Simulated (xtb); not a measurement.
Energy and gradient calculation of C₃H₄F₂

System: C₃H₄F₂, SMILES CC(F)=CF.
Method: GFN2-xTB (xtb 6.7.1).

The geometry comes from this level: PBE0-D4/def2-TZVP.

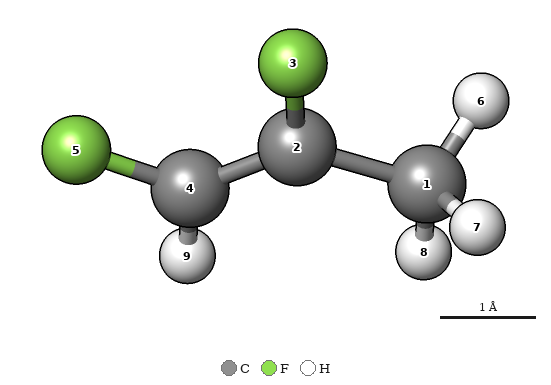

The input geometry (ball-and-stick view, seen at a tilt; atoms are numbered from 1 in the order of the input).

**Results in brief**

| quantity | value |
| --- | --- |
| outcome | converged |
| electrons treated | 30 |
| total energy | −17.892764 hartree |
| dispersion energy | −0.003592 hartree |
| basis functions | 24 |
| largest force | 0.538 eV/Å |
| HOMO | −11.29 eV |
| LUMO | −6.24 eV |
| dipole moment | 3.70 D |
| hardware | 1 thread of Intel Xeon (Sapphire Rapids), 192 GiB of memory available, shared host |
| peak memory | 0.072 GiB |

**Input (input.xyz)**
```
9
start
C      0.76600    -0.53850     0.67880
C      0.11880     0.30200    -0.35000
F      0.97370     0.96210    -1.14210
C     -1.18490     0.44040    -0.53310
F     -1.69060     1.22150    -1.48820
H      1.40570    -1.29160     0.21070
H      1.39260     0.07290     1.33380
H      0.01670    -1.04580     1.28640
H     -1.92400    -0.06540     0.07270
```

Command:
```bash
xtb input.xyz --grad --json --gfn 2 -P 1 > input.out 2> xtb.err
```

**Log**
```
* xtb version 6.7.1
   ID    Z sym.   atoms
    1    6 C      1, 2, 4
    2    9 F      3, 5
    3    1 H      6-9

           -------------------------------------------------
          |                Calculation Setup                |
           -------------------------------------------------

          program call               : xtb input.xyz --grad --json --gfn 2 -P 1
          coordinate file            : input.xyz
          omp threads                :                     1

           -------------------------------------------------
          |                 G F N 2 - x T B                 |
           -------------------------------------------------

      * Hamiltonian:
        H0-scaling (s, p, d)           1.850000    2.230000    2.230000
        zeta-weighting                 0.500000
      * Dispersion:
        s8                             2.700000
        a1                             0.520000
        a2                             5.000000
        s9                             5.000000
      * Repulsion:
        kExp                           1.500000    1.000000
        rExp                           1.000000
      * Coulomb:
        alpha                          2.000000
        third order                    shell-resolved
        anisotropic                    true
        a3                             3.000000
        a5                             4.000000
        cn-shift                       1.200000
        cn-exp                         4.000000
        max-rad                        5.000000

          ...................................................
          :                      SETUP                      :
          :.................................................:
          :  # basis functions                  24          :
          :  # atomic orbitals                  24          :
          :  # shells                           14          :
          :  # electrons                        30          :
          :  max. iterations                   250          :
          :  Hamiltonian                  GFN2-xTB          :
          :  restarted?                      false          :
          :  GBSA solvation                  false          :
          :  PC potential                    false          :
          :  electronic temp.          300.0000000     K    :
          :  accuracy                    1.0000000          :
          :  -> integral cutoff          0.2500000E+02      :
          :  -> integral neglect         0.1000000E-07      :
          :  -> SCF convergence          0.1000000E-05 Eh   :
          :  -> wf. convergence          0.1000000E-03 e    :
          :  Broyden damping             0.4000000          :
          :  net charge                          0          :
          :  unpaired electrons                  0          :
          ...................................................

 iter      E             dE          RMSdq      gap      omega  full diag
   1    -18.0353684 -0.180354E+02  0.421E+00    5.23       0.0  T
   2    -18.0509757 -0.156073E-01  0.224E+00    4.94       1.0  T
   3    -18.0477067  0.326896E-02  0.112E+00    5.08       1.0  T
   4    -18.0521443 -0.443758E-02  0.413E-01    5.04       1.0  T
   5    -18.0528759 -0.731610E-03  0.775E-02    5.05       1.0  T
   6    -18.0528828 -0.686402E-05  0.307E-02    5.05       1.1  T
   7    -18.0528831 -0.372634E-06  0.122E-02    5.05       2.7  T
   8    -18.0528832 -0.113043E-06  0.134E-03    5.05      24.8  T
   9    -18.0528832 -0.238837E-08  0.649E-04    5.05      51.4  T
  10    -18.0528832 -0.370139E-09  0.107E-04    5.05     313.0  T

   *** convergence criteria satisfied after 10 iterations ***

         #    Occupation            Energy/Eh            Energy/eV
      -------------------------------------------------------------
         1        2.0000           -0.8298234             -22.5806
       ...           ...                  ...                  ...
         9        2.0000           -0.5304469             -14.4342
        10        2.0000           -0.5241648             -14.2633
        11        2.0000           -0.5021676             -13.6647
        12        2.0000           -0.5014943             -13.6464
        13        2.0000           -0.4900072             -13.3338
        14        2.0000           -0.4658371             -12.6761
        15        2.0000           -0.4147395             -11.2856 (HOMO)
        16                         -0.2292671              -6.2387 (LUMO)
        17                          0.0274726               0.7476
        18                          0.0476581               1.2968
        19                          0.1465999               3.9892
        20                          0.1631109               4.4385
       ...                                ...                  ...
        24                          0.5941883              16.1687
      -------------------------------------------------------------
                  HL-Gap            0.1854724 Eh            5.0470 eV
             Fermi-level           -0.3220033 Eh           -8.7622 eV

 SCC (total)                   0 d,  0 h,  0 min,  0.007 sec
 SCC setup                      ...        0 min,  0.000 sec (  2.029%)
 Dispersion                     ...        0 min,  0.000 sec (  0.928%)
 classical contributions        ...        0 min,  0.000 sec (  0.378%)
 integral evaluation            ...        0 min,  0.001 sec ( 13.303%)
 iterations                     ...        0 min,  0.003 sec ( 51.310%)
 molecular gradient             ...        0 min,  0.002 sec ( 28.089%)
 printout                       ...        0 min,  0.000 sec (  3.642%)

         :::::::::::::::::::::::::::::::::::::::::::::::::::::
         ::                     SUMMARY                     ::
         :::::::::::::::::::::::::::::::::::::::::::::::::::::
         :: total energy             -17.892764297228 Eh    ::
         :: gradient norm              0.017232737803 Eh/a0 ::
         :: HOMO-LUMO gap              5.046961249712 eV    ::
         ::.................................................::
         :: SCC energy               -18.052882208210 Eh    ::
         :: -> isotropic ES            0.021948861655 Eh    ::
         :: -> anisotropic ES          0.001303269282 Eh    ::
         :: -> anisotropic XC         -0.004158661528 Eh    ::
         :: -> dispersion             -0.003592041516 Eh    ::
         :: repulsion energy           0.160117910983 Eh    ::
         :: add. restraining           0.000000000000 Eh    ::
         :: total charge              -0.000000000000 e     ::
         :::::::::::::::::::::::::::::::::::::::::::::::::::::

           -------------------------------------------------
          |                Property Printout                |
           -------------------------------------------------

    * Orbital Energies and Occupations

         #    Occupation            Energy/Eh            Energy/eV
      -------------------------------------------------------------
         1        2.0000           -0.8298234             -22.5806
       ...           ...                  ...                  ...
         3        2.0000           -0.6735512             -18.3283
         4        2.0000           -0.6361745             -17.3112
         5        2.0000           -0.5968738             -16.2418
         6        2.0000           -0.5680609             -15.4577
         7        2.0000           -0.5610915             -15.2681
         8        2.0000           -0.5563758             -15.1398
         9        2.0000           -0.5304469             -14.4342
        10        2.0000           -0.5241648             -14.2633
        11        2.0000           -0.5021676             -13.6647
        12        2.0000           -0.5014943             -13.6464
        13        2.0000           -0.4900072             -13.3338
        14        2.0000           -0.4658371             -12.6761
        15        2.0000           -0.4147395             -11.2856 (HOMO)
        16                         -0.2292671              -6.2387 (LUMO)
        17                          0.0274726               0.7476
        18                          0.0476581               1.2968
        19                          0.1465999               3.9892
        20                          0.1631109               4.4385
        21                          0.1864732               5.0742
        22                          0.1893267               5.1518
        23                          0.3685865              10.0297
        24                          0.5941883              16.1687
      -------------------------------------------------------------
                  HL-Gap            0.1854724 Eh            5.0470 eV
             Fermi-level           -0.3220033 Eh           -8.7622 eV

     #   Z          covCN         q      C6AA      α(0)
     1   6 C        3.756    -0.126    22.965     6.833
     2   6 C        2.745     0.153    24.666     8.132
     3   9 F        0.789    -0.201    11.244     3.961
     4   6 C        2.698     0.089    26.000     8.346
     5   9 F        0.787    -0.195    11.184     3.950
     6   1 H        0.924     0.079     1.988     2.205
     7   1 H        0.924     0.079     1.988     2.205
     8   1 H        0.925     0.059     2.208     2.324
     9   1 H        0.925     0.062     2.175     2.306

 Mol. C6AA /au·bohr⁶  :        736.689406
 Mol. C8AA /au·bohr⁸  :      16098.999526
 Mol. α(0) /au        :         40.261199

Wiberg/Mayer (AO) data.
largest (>0.10) Wiberg bond orders for each atom

 ---------------------------------------------------------------------------
     #   Z sym  total        # sym  WBO       # sym  WBO       # sym  WBO
 ---------------------------------------------------------------------------
     1   6 C    3.990 --     2 C    1.031     8 H    0.983     6 H    0.964
                             7 H    0.964
     2   6 C    3.894 --     4 C    1.789     1 C    1.031     3 F    0.975
     3   9 F    1.115 --     2 C    0.975
     4   6 C    3.879 --     2 C    1.789     5 F    0.985     9 H    0.959
     5   9 F    1.120 --     4 C    0.985
     6   1 H    0.994 --     1 C    0.964
     7   1 H    0.994 --     1 C    0.964
     8   1 H    0.996 --     1 C    0.983
     9   1 H    0.996 --     4 C    0.959
 ---------------------------------------------------------------------------

Topologies differ in total number of bonds
Writing topology from bond orders to xtbtopo.mol

molecular dipole:
                 x           y           z       tot (Debye)
 q only:        0.102      -0.833       1.013
   full:        0.054      -0.924       1.124       3.701
molecular quadrupole (traceless):
                xx          xy          yy          xz          yz          zz
 q only:        0.786       0.517       0.090      -0.642       2.626      -0.876
  q+dip:        2.021       0.815      -0.243      -1.000       4.079      -1.778
   full:        1.235       0.790       0.136      -0.983       4.006      -1.371

           -------------------------------------------------
          | TOTAL ENERGY              -17.892764297228 Eh   |
          | GRADIENT NORM               0.017232737803 Eh/α |
          | HOMO-LUMO GAP               5.046961249712 eV   |
           -------------------------------------------------

------------------------------------------------------------------------
------------------------------------------------------------------------
 total:
 *  cpu-time:     0 d,  0 h,  0 min,  0.022 sec
 * ratio c/w:     0.984 speedup
 SCF:
 *  cpu-time:     0 d,  0 h,  0 min,  0.007 sec
 * ratio c/w:     1.000 speedup
```

**Standard error**
```
normal termination of xtb
```

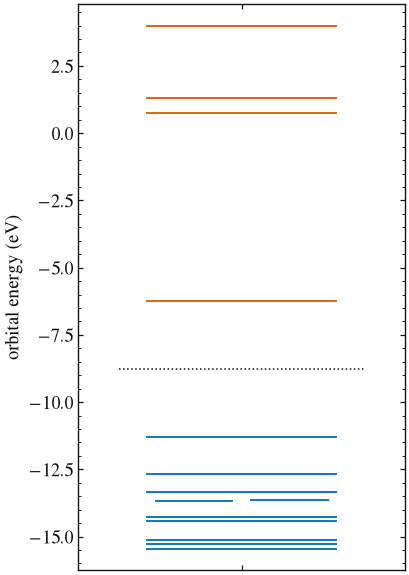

Orbital energies near the frontier; the dotted line parts filled from empty levels, and levels within 0.02 eV of each other stand side by side. Highest filled −11.29 eV, lowest empty −6.24 eV, 5.05 eV apart.

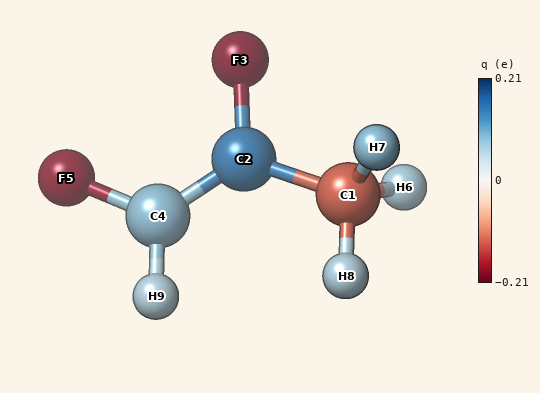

Mulliken charges, as the colour of each atom (ball-and-stick view, seen at a tilt; atoms are numbered from 1 in the order of the input). By element: C −0.13 to +0.15, F −0.20 and H +0.06 to +0.08 e.
